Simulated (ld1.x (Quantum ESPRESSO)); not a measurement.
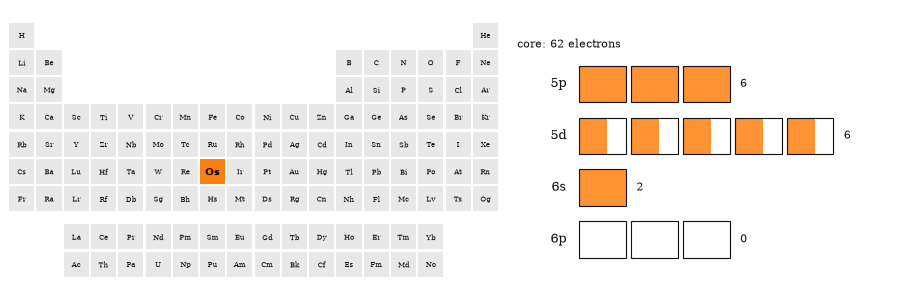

Left, the place of osmium in the periodic table; right, the valence shells of the reference configuration: a box for each of the 2l + 1 orbitals, shaded by the share of the shell that is filled, with the electron count at the right.

**Pseudopotential generation for Os (part 1 of 2)**

System: osmium (Os, Z = 76), core [Kr] 4d10 4f14 5s2, reference valence 5p6 5d6 6s2 6p0, valence charge 14.
Method: TM potential, PBE, fully relativistic, made with ld1.x (Quantum ESPRESSO) 7.5.

### Input
```
 &input
   title='Os', zed=76., rel=2, dft='PBE', iswitch=3,
   config='[Xe] 4f14 5d6 6s2 6p0', rel_dist='average',
   nld=5, rlderiv=2.90, eminld=-6.0, emaxld=5.0, deld=0.02
 /
 &inputp
   pseudotype=2, tm=.true., lloc=-1, rcloc=1.45,
   nlcc=.true., new_core_ps=.true., rcore=1.32,
   file_pseudopw='Os.UPF', file_wfcaegen='ae.wfc', file_wfcncgen='nc.wfc', file_beta='beta', file_chi='chi'
 /
3
6S  1  0   2.00   0.00  2.65  2.65  0.0
5P  2  1   6.00   0.00  1.80  1.80  0.0
5D  3  2   6.00   0.00  1.35  1.35  0.0
 &test
   configts(1)='5p6 5d6 6s2 6p0'
 /
```

### Input of the test run
```
 &input
   title='Os', zed=76., rel=2, dft='PBE', iswitch=2,
   config='[Xe] 4f14 5d6 6s2 6p0', rel_dist='average'
 /
 &test
   file_pseudo='Os.UPF', nconf=8,
   configts(1)='5p6 5d6 6s2 6p0',
   configts(2)='5p6 5d6 6s1 6p0',
   configts(3)='5p6 5d6 6s0 6p0',
   configts(4)='5p6 5d5 6s0 6p0',
   configts(5)='5p6 5d7 6s0 6p0',
   configts(6)='5p6 5d4 6s0 6p0',
   configts(7)='5p6 5d6 6s1 6p1',
   configts(8)='5p6 5d6 6s1.5 6p0'
 /
```

Launched with:
```bash
ld1.x < Os.in > Os.out
```

### Log
```
     Program LD1 v.7.5
     --------------------------- All-electron run ----------------------------

     Os
     dirac relativistic calculation

     atomic number is 76.00
     dft =PBE   lsd =0 sic =0 latt =0  beta=0.20 tr2=1.0E-14
     Exchange-correlation= PBE
                           (   1   4   3   4   0   0   0)
     mesh =1275 r(mesh) =  98.91557 a.u. xmin = -7.00 dx = 0.01250
     1 Ry =  13.60569312 eV, c = 137.03599908

     n l j   nl                  e(Ry)          e(Ha)          e(eV)
     Spin orbit split results
     1 0 0.5 1S 1( 2.00)     -5422.0010     -2711.0005    -73770.0814
     2 0 0.5 2S 1( 2.00)      -943.5825      -471.7912    -12838.0935
     2 1 0.5 2P 1( 2.00)      -903.2622      -451.6311    -12289.5079
     2 1 1.5 2P 1( 4.00)      -790.7043      -395.3521    -10758.0797
     3 0 0.5 3S 1( 2.00)      -219.5662      -109.7831     -2987.3505
     3 1 0.5 3P 1( 2.00)      -201.5625      -100.7813     -2742.3977
     3 1 1.5 3P 1( 4.00)      -177.0162       -88.5081     -2408.4278
     4 0 0.5 4S 1( 2.00)       -46.3346       -23.1673      -630.4150
     4 1 0.5 4P 1( 2.00)       -38.7843       -19.3921      -527.6871
     4 1 1.5 4P 1( 4.00)       -33.0191       -16.5096      -449.2479
     3 2 1.5 3D 1( 4.00)      -146.9216       -73.4608     -1998.9698
     3 2 2.5 3D 1( 6.00)      -141.6056       -70.8028     -1926.6426
     5 0 0.5 5S 1( 2.00)        -6.7130        -3.3565       -91.3347
     5 1 0.5 5P 1( 2.00)        -4.3875        -2.1938       -59.6950
     5 1 1.5 5P 1( 4.00)        -3.4884        -1.7442       -47.4615
     4 2 1.5 4D 1( 4.00)       -20.6471       -10.3236      -280.9184
     4 2 2.5 4D 1( 6.00)       -19.5795        -9.7897      -266.3924
     4 3 2.5 4F 1( 6.00)        -3.9248        -1.9624       -53.3995
     4 3 3.5 4F 1( 8.00)        -3.7186        -1.8593       -50.5945
     5 2 1.5 5D 1( 2.40)        -0.5072        -0.2536        -6.9004
     5 2 2.5 5D 1( 3.60)        -0.4302        -0.2151        -5.8533
     6 0 0.5 6S 1( 2.00)        -0.4523        -0.2261        -6.1535
     6 1 0.5 6P 1( 0.00)        -0.1239        -0.0619        -1.6857
     6 1 1.5 6P 1( 0.00)        -0.0835        -0.0418        -1.1363
     Averaged results
     1 0     1S 1( 2.00)     -5422.0010     -2711.0005    -73770.0814
     2 0     2S 1( 2.00)      -943.5825      -471.7912    -12838.0935
     2 1     2P 1( 6.00)      -828.2236      -414.1118    -11268.5558
     3 0     3S 1( 2.00)      -219.5662      -109.7831     -2987.3505
     3 1     3P 1( 6.00)      -185.1983       -92.5991     -2519.7511
     4 0     4S 1( 2.00)       -46.3346       -23.1673      -630.4150
     4 1     4P 1( 6.00)       -34.9408       -17.4704      -475.3943
     3 2     3D 1(10.00)      -143.7320       -71.8660     -1955.5735
     5 0     5S 1( 2.00)        -6.7130        -3.3565       -91.3347
     5 1     5P 1( 6.00)        -3.7881        -1.8940       -51.5393
     4 2     4D 1(10.00)       -20.0065       -10.0033      -272.2028
     4 3     4F 1(14.00)        -3.8070        -1.9035       -51.7966
     5 2     5D 1( 6.00)        -0.4610        -0.2305        -6.2721
     6 0     6S 1( 2.00)        -0.4523        -0.2261        -6.1535
     6 1     6P 1( 0.00)        -0.0970        -0.0485        -1.3194

     final scf error:  6.7E-15 reached in  30 iterations

     Etot =  -34563.556968 Ry,  -17281.778484 Ha, -470261.149349 eV

     Ekin =   39247.578381 Ry,   19623.789191 Ha,  533990.507278 eV
     Encl =  -86619.588628 Ry,  -43309.794314 Ha,-1178519.541317 eV
     Eh   =   13490.165745 Ry,    6745.082873 Ha,  183543.055305 eV
     Exc  =    -681.712466 Ry,    -340.856233 Ha,   -9275.170616 eV

     normalization and overlap integrals

     s(1S/1S) =  1.000000  <r> =   0.0177  <r2> =    0.0004  r(max) =   0.0110
     s(2S/2S) =  1.000000  <r> =   0.0742  <r2> =    0.0066  r(max) =   0.0636
     s(2P/2P) =  1.000000  <r> =   0.0613  <r2> =    0.0047  r(max) =   0.0477
     s(2P/2P) =  1.000000  <r> =   0.0695  <r2> =    0.0059  r(max) =   0.0540
     s(3S/3S) =  1.000000  <r> =   0.1933  <r2> =    0.0429  r(max) =   0.1794
     s(3P/3P) =  1.000000  <r> =   0.1835  <r2> =    0.0393  r(max) =   0.1685
     s(3P/3P) =  1.000000  <r> =   0.1986  <r2> =    0.0458  r(max) =   0.1816
     s(4S/4S) =  1.000000  <r> =   0.4317  <r2> =    0.2106  r(max) =   0.4042
     s(4P/4P) =  1.000000  <r> =   0.4357  <r2> =    0.2163  r(max) =   0.4042
     s(4P/4P) =  1.000000  <r> =   0.4693  <r2> =    0.2505  r(max) =   0.4357
     s(3D/3D) =  1.000000  <r> =   0.1734  <r2> =    0.0353  r(max) =   0.1432
     s(3D/3D) =  1.000000  <r> =   0.1781  <r2> =    0.0371  r(max) =   0.1469
     s(5S/5S) =  1.000000  <r> =   1.0068  <r2> =    1.1385  r(max) =   0.9110
     s(5P/5P) =  1.000000  <r> =   1.0999  <r2> =    1.3697  r(max) =   0.9697
     s(5P/5P) =  1.000000  <r> =   1.2009  <r2> =    1.6352  r(max) =   1.0584
     s(4D/4D) =  1.000000  <r> =   0.4825  <r2> =    0.2697  r(max) =   0.4303
     s(4D/4D) =  1.000000  <r> =   0.4938  <r2> =    0.2823  r(max) =   0.4412
     s(4F/4F) =  1.000000  <r> =   0.5525  <r2> =    0.3765  r(max) =   0.4042
     s(4F/4F) =  1.000000  <r> =   0.5607  <r2> =    0.3882  r(max) =   0.4093
     s(5D/5D) =  1.000000  <r> =   1.7695  <r2> =    3.7801  r(max) =   1.3255
     s(5D/5D) =  1.000000  <r> =   1.8538  <r2> =    4.1740  r(max) =   1.3761
     s(6S/6S) =  1.000000  <r> =   2.9810  <r2> =   10.1868  r(max) =   2.4763
     s(6P/6P) =  1.000000  <r> =   4.2506  <r2> =   21.4025  r(max) =   3.2601
     s(6P/6P) =  1.000000  <r> =   4.8821  <r2> =   28.3386  r(max) =   3.6942

     ------------------------ End of All-electron run ------------------------

     --------------------- Generating NC pseudopotential ---------------------

      Generating local potential from pseudized AE potential:
      Matching radius rcloc =   1.4500

      Local pseudo, rcloc= 1.447 Estimated cut-off energy=    12.07 Ry

      Computing core charge for nlcc:

       r > 1.33 : true rho core
      Core charge pseudized with two Bessel functions
      Integrated core pseudo-charge :   8.53

     Fully relativistic calculation: |psi|^2

     Wfc 6S LC norm =  0.99994473 SC norm =  0.00005304 missing  0.00000222

     Wfc 5P LC norm =  0.99959228 SC norm =  0.00040771 missing  0.00000001

     Wfc 5P LC norm =  0.99965355 SC norm =  0.00034641 missing  0.00000004

     Wfc 5D LC norm =  0.99983298 SC norm =  0.00016699 missing  0.00000003

     Wfc 5D LC norm =  0.99984649 SC norm =  0.00015176 missing  0.00000175

      Wfc   6S  rcut= 2.636  Using Troullier-Martins method

      Wfc   5P  rcut= 1.812  Using Troullier-Martins method

      Wfc   5P  rcut= 1.812  Using Troullier-Martins method

      Wfc   5D  rcut= 1.342  Using Troullier-Martins method

      Wfc   5D  rcut= 1.342  Using Troullier-Martins method

     ------------------- End of pseudopotential generation -------------------

     --------------------------- All-electron run ----------------------------

     Os
     dirac relativistic calculation

     atomic number is 76.00
     dft =PBE   lsd =0 sic =0 latt =0  beta=0.20 tr2=1.0E-14
     Exchange-correlation= PBE
                           (   1   4   3   4   0   0   0)
     mesh =1275 r(mesh) =  98.91557 a.u. xmin = -7.00 dx = 0.01250
     1 Ry =  13.60569312 eV, c = 137.03599908

     n l j   nl                  e(Ry)          e(Ha)          e(eV)
     Spin orbit split results
     1 0 0.5 1S 1( 2.00)     -5422.0010     -2711.0005    -73770.0814
     2 0 0.5 2S 1( 2.00)      -943.5825      -471.7912    -12838.0935
     2 1 0.5 2P 1( 2.00)      -903.2622      -451.6311    -12289.5079
     2 1 1.5 2P 1( 4.00)      -790.7043      -395.3521    -10758.0797
     3 0 0.5 3S 1( 2.00)      -219.5662      -109.7831     -2987.3505
     3 1 0.5 3P 1( 2.00)      -201.5625      -100.7813     -2742.3977
     3 1 1.5 3P 1( 4.00)      -177.0162       -88.5081     -2408.4278
     4 0 0.5 4S 1( 2.00)       -46.3346       -23.1673      -630.4150
     4 1 0.5 4P 1( 2.00)       -38.7843       -19.3921      -527.6871
     4 1 1.5 4P 1( 4.00)       -33.0191       -16.5096      -449.2479
     3 2 1.5 3D 1( 4.00)      -146.9216       -73.4608     -1998.9698
     3 2 2.5 3D 1( 6.00)      -141.6056       -70.8028     -1926.6426
     5 0 0.5 5S 1( 2.00)        -6.7130        -3.3565       -91.3347
     5 1 0.5 5P 1( 2.00)        -4.3875        -2.1938       -59.6950
     5 1 1.5 5P 1( 4.00)        -3.4884        -1.7442       -47.4615
     4 2 1.5 4D 1( 4.00)       -20.6471       -10.3236      -280.9184
     4 2 2.5 4D 1( 6.00)       -19.5795        -9.7897      -266.3924
     4 3 2.5 4F 1( 6.00)        -3.9248        -1.9624       -53.3995
     4 3 3.5 4F 1( 8.00)        -3.7186        -1.8593       -50.5945
     5 2 1.5 5D 1( 2.40)        -0.5072        -0.2536        -6.9004
     5 2 2.5 5D 1( 3.60)        -0.4302        -0.2151        -5.8533
     6 0 0.5 6S 1( 2.00)        -0.4523        -0.2261        -6.1535
     6 1 0.5 6P 1( 0.00)        -0.1239        -0.0619        -1.6857
     6 1 1.5 6P 1( 0.00)        -0.0835        -0.0418        -1.1363
     Averaged results
     1 0     1S 1( 2.00)     -5422.0010     -2711.0005    -73770.0814
     2 0     2S 1( 2.00)      -943.5825      -471.7912    -12838.0935
     2 1     2P 1( 6.00)      -828.2236      -414.1118    -11268.5558
     3 0     3S 1( 2.00)      -219.5662      -109.7831     -2987.3505
     3 1     3P 1( 6.00)      -185.1983       -92.5991     -2519.7511
     4 0     4S 1( 2.00)       -46.3346       -23.1673      -630.4150
     4 1     4P 1( 6.00)       -34.9408       -17.4704      -475.3943
     3 2     3D 1(10.00)      -143.7320       -71.8660     -1955.5735
     5 0     5S 1( 2.00)        -6.7130        -3.3565       -91.3347
     5 1     5P 1( 6.00)        -3.7881        -1.8940       -51.5393
     4 2     4D 1(10.00)       -20.0065       -10.0033      -272.2028
     4 3     4F 1(14.00)        -3.8070        -1.9035       -51.7966
     5 2     5D 1( 6.00)        -0.4610        -0.2305        -6.2721
     6 0     6S 1( 2.00)        -0.4523        -0.2261        -6.1535
     6 1     6P 1( 0.00)        -0.0970        -0.0485        -1.3194

     final scf error:  6.7E-15 reached in  30 iterations

     Etot =  -34563.556968 Ry,  -17281.778484 Ha, -470261.149349 eV

     Ekin =   39247.578381 Ry,   19623.789191 Ha,  533990.507278 eV
     Encl =  -86619.588628 Ry,  -43309.794314 Ha,-1178519.541317 eV
     Eh   =   13490.165745 Ry,    6745.082873 Ha,  183543.055305 eV
     Exc  =    -681.712466 Ry,    -340.856233 Ha,   -9275.170616 eV

     normalization and overlap integrals

     s(1S/1S) =  1.000000  <r> =   0.0177  <r2> =    0.0004  r(max) =   0.0110
     s(2S/2S) =  1.000000  <r> =   0.0742  <r2> =    0.0066  r(max) =   0.0636
     s(2P/2P) =  1.000000  <r> =   0.0613  <r2> =    0.0047  r(max) =   0.0477
     s(2P/2P) =  1.000000  <r> =   0.0695  <r2> =    0.0059  r(max) =   0.0540
     s(3S/3S) =  1.000000  <r> =   0.1933  <r2> =    0.0429  r(max) =   0.1794
     s(3P/3P) =  1.000000  <r> =   0.1835  <r2> =    0.0393  r(max) =   0.1685
     s(3P/3P) =  1.000000  <r> =   0.1986  <r2> =    0.0458  r(max) =   0.1816
     s(4S/4S) =  1.000000  <r> =   0.4317  <r2> =    0.2106  r(max) =   0.4042
     s(4P/4P) =  1.000000  <r> =   0.4357  <r2> =    0.2163  r(max) =   0.4042
     s(4P/4P) =  1.000000  <r> =   0.4693  <r2> =    0.2505  r(max) =   0.4357
     s(3D/3D) =  1.000000  <r> =   0.1734  <r2> =    0.0353  r(max) =   0.1432
     s(3D/3D) =  1.000000  <r> =   0.1781  <r2> =    0.0371  r(max) =   0.1469
     s(5S/5S) =  1.000000  <r> =   1.0068  <r2> =    1.1385  r(max) =   0.9110
     s(5P/5P) =  1.000000  <r> =   1.0999  <r2> =    1.3697  r(max) =   0.9697
     s(5P/5P) =  1.000000  <r> =   1.2009  <r2> =    1.6352  r(max) =   1.0584
     s(4D/4D) =  1.000000  <r> =   0.4825  <r2> =    0.2697  r(max) =   0.4303
     s(4D/4D) =  1.000000  <r> =   0.4938  <r2> =    0.2823  r(max) =   0.4412
     s(4F/4F) =  1.000000  <r> =   0.5525  <r2> =    0.3765  r(max) =   0.4042
     s(4F/4F) =  1.000000  <r> =   0.5607  <r2> =    0.3882  r(max) =   0.4093
     s(5D/5D) =  1.000000  <r> =   1.7695  <r2> =    3.7801  r(max) =   1.3255
     s(5D/5D) =  1.000000  <r> =   1.8538  <r2> =    4.1740  r(max) =   1.3761
     s(6S/6S) =  1.000000  <r> =   2.9810  <r2> =   10.1868  r(max) =   2.4763
     s(6P/6P) =  1.000000  <r> =   4.2506  <r2> =   21.4025  r(max) =   3.2601
     s(6P/6P) =  1.000000  <r> =   4.8821  <r2> =   28.3386  r(max) =   3.6942

     ------------------------ End of All-electron run ------------------------

     Computing logarithmic derivative in   2.89515
     Computing logarithmic derivative in   2.89515
     Computing the partial wave expansion
     R is outside the sphere for l=    0 j= 0.50
     R is outside the sphere for l=    1 j= 0.50
     R is outside the sphere for l=    1 j= 1.50
     R is outside the sphere for l=    2 j= 1.50
     R is outside the sphere for l=    2 j= 2.50

     ---------------------- Testing the pseudopotential ----------------------

     Os
     dirac relativistic calculation

     atomic number is 76.00   valence charge is 14.00
     dft =PBE   lsd =0 sic =0 latt =0  beta=0.20 tr2=1.0E-14
     mesh =1275 r(mesh) =  98.91557 xmin = -7.00 dx = 0.01250

     n l  j  nl             e AE (Ry)       e PS (Ry)    De AE-PS (Ry)
     2 1 0.5 5P   1( 2.00)       -4.38750       -4.38750       -0.00000
     2 1 1.5 5P   1( 4.00)       -3.48835       -3.48836        0.00000
     3 2 1.5 5D   1( 2.40)       -0.50717       -0.50709       -0.00008
     3 2 2.5 5D   1( 3.60)       -0.43021       -0.43022        0.00002
     1 0 0.5 6S   1( 2.00)       -0.45228       -0.45228        0.00000
     3 1 0.5 6P   1( 0.00)       -0.12390       -0.12953        0.00563  !
     3 1 1.5 6P   1( 0.00)       -0.08352       -0.08739        0.00388

     eps = 6.9E-16  iter = 10

     Etot =  -34563.556968 Ry,  -17281.778484 Ha, -470261.149349 eV
     Etotps =  -146.178840 Ry,     -73.089420 Ha,   -1988.864435 eV

     Ekin =      49.268745 Ry,      24.634372 Ha,     670.335421 eV
     Encl =    -284.043757 Ry,    -142.021878 Ha,   -3864.612185 eV
     Ehrt =     107.494320 Ry,      53.747160 Ha,    1462.534734 eV
     Ecxc =     -34.230013 Ry,     -17.115007 Ha,    -465.723055 eV
     (Ecc =     -15.277067 Ry,      -7.638534 Ha,    -207.855086 eV)
     Epseu=      15.331865 Ry,       7.665933 Ha,     208.600651 eV

     ---------------------- End of pseudopotential test ----------------------
```

### Output of the test run (extracts)
```
     ---------------------- Testing the pseudopotential ----------------------

     Os
     dirac relativistic calculation

     atomic number is 76.00   valence charge is 14.00
     dft =PBE   lsd =0 sic =0 latt =0  beta=0.20 tr2=1.0E-14
     mesh =1275 r(mesh) =  98.91557 xmin = -7.00 dx = 0.01250

     n l  j  nl             e AE (Ry)       e PS (Ry)    De AE-PS (Ry)
     2 1 0.5 5P   1( 2.00)       -4.38750       -4.38750       -0.00000
     2 1 1.5 5P   1( 4.00)       -3.48835       -3.48836        0.00000
     3 2 1.5 5D   1( 2.40)       -0.50717       -0.50709       -0.00008
     3 2 2.5 5D   1( 3.60)       -0.43021       -0.43022        0.00002
     1 0 0.5 6S   1( 2.00)       -0.45228       -0.45228        0.00000
     3 1 0.5 6P   1( 0.00)       -0.12390       -0.12953        0.00563  !
     3 1 1.5 6P   1( 0.00)       -0.08352       -0.08739        0.00388

     eps = 7.6E-16  iter = 10

     Etot =  -34563.556968 Ry,  -17281.778484 Ha, -470261.149350 eV
     Etotps =  -146.178840 Ry,     -73.089420 Ha,   -1988.864434 eV

     Ekin =      49.268745 Ry,      24.634372 Ha,     670.335421 eV
     Encl =    -284.043757 Ry,    -142.021878 Ha,   -3864.612185 eV
     Ehrt =     107.494320 Ry,      53.747160 Ha,    1462.534734 eV
     Ecxc =     -34.230013 Ry,     -17.115007 Ha,    -465.723055 eV
     (Ecc =     -15.277067 Ry,      -7.638534 Ha,    -207.855086 eV)
     Epseu=      15.331865 Ry,       7.665933 Ha,     208.600651 eV

     ---------------------- End of pseudopotential test ----------------------

     ---------------------- Testing the pseudopotential ----------------------

     Os
     dirac relativistic calculation

     atomic number is 76.00   valence charge is 14.00
     dft =PBE   lsd =0 sic =0 latt =0  beta=0.20 tr2=1.0E-14
     mesh =1275 r(mesh) =  98.91557 xmin = -7.00 dx = 0.01250

     n l  j  nl             e AE (Ry)       e PS (Ry)    De AE-PS (Ry)
     2 1 0.5 5P   1( 2.00)       -4.97974       -4.97304       -0.00670  !
     2 1 1.5 5P   1( 4.00)       -4.08172       -4.07624       -0.00548  !
     3 2 1.5 5D   1( 2.40)       -1.08782       -1.08594       -0.00188
     3 2 2.5 5D   1( 3.60)       -1.00764       -1.00613       -0.00152
     1 0 0.5 6S   1( 1.00)       -0.96597       -0.96706        0.00109
     3 1 0.5 6P   1( 0.00)       -0.57236       -0.58185        0.00950  !
     3 1 1.5 6P   1( 0.00)       -0.50382       -0.51148        0.00766  !

     eps = 3.2E-16  iter =  9

     Etot =  -34562.852513 Ry,  -17281.426256 Ha, -470251.564741 eV
     Etotps =  -145.473923 Ry,     -72.736961 Ha,   -1979.273552 eV
     dEtot_ae =       0.704456 Ry
     dEtot_ps =       0.704917 Ry,   Delta E=      -0.000461 Ry

     Ekin =      49.815257 Ry,      24.907629 Ha,     677.771105 eV
     Encl =    -276.009676 Ry,    -138.004838 Ha,   -3755.302950 eV
     Ehrt =      99.606748 Ry,      49.803374 Ha,    1355.218840 eV
     Ecxc =     -33.844258 Ry,     -16.922129 Ha,    -460.474583 eV
     (Ecc =     -15.277067 Ry,      -7.638534 Ha,    -207.855086 eV)
     Epseu=      14.958006 Ry,       7.479003 Ha,     203.514036 eV

     ---------------------- End of pseudopotential test ----------------------

     ---------------------- Testing the pseudopotential ----------------------

     Os
     dirac relativistic calculation

     atomic number is 76.00   valence charge is 14.00
     dft =PBE   lsd =0 sic =0 latt =0  beta=0.20 tr2=1.0E-14
     mesh =1275 r(mesh) =  98.91557 xmin = -7.00 dx = 0.01250

     n l  j  nl             e AE (Ry)       e PS (Ry)    De AE-PS (Ry)
     2 1 0.5 5P   1( 2.00)       -5.64872       -5.63470       -0.01402  !
     2 1 1.5 5P   1( 4.00)       -4.75063       -4.73945       -0.01118  !
     3 2 1.5 5D   1( 2.40)       -1.73506       -1.73193       -0.00312
     3 2 2.5 5D   1( 3.60)       -1.65100       -1.64855       -0.00245
     1 0 0.5 6S   1( 0.00)       -1.52818       -1.53193        0.00375
     3 1 0.5 6P   1( 0.00)       -1.07864       -1.09280        0.01416  !
     3 1 1.5 6P   1( 0.00)       -0.98489       -0.99719        0.01230  !

     eps = 9.6E-16  iter = 10

     Etot =  -34561.609021 Ry,  -17280.804510 Ha, -470234.646171 eV
     Etotps =  -144.228194 Ry,     -72.114097 Ha,   -1962.324549 eV
     dEtot_ae =       1.947948 Ry
     dEtot_ps =       1.950646 Ry,   Delta E=      -0.002698 Ry

     Ekin =      50.395174 Ry,      25.197587 Ha,     685.661270 eV
     Encl =    -266.922591 Ry,    -133.461295 Ha,   -3631.666860 eV
     Ehrt =      91.343729 Ry,      45.671864 Ha,    1242.794739 eV
     Ecxc =     -33.423876 Ry,     -16.711938 Ha,    -454.754995 eV
     (Ecc =     -15.277067 Ry,      -7.638534 Ha,    -207.855086 eV)
     Epseu=      14.379370 Ry,       7.189685 Ha,     195.641297 eV

     ---------------------- End of pseudopotential test ----------------------
```

(Continued in part 2.) Outcome of the run: generated, with a ghost state.

Timing: the run behind this took 2.4 s on one thread (processor not recorded).
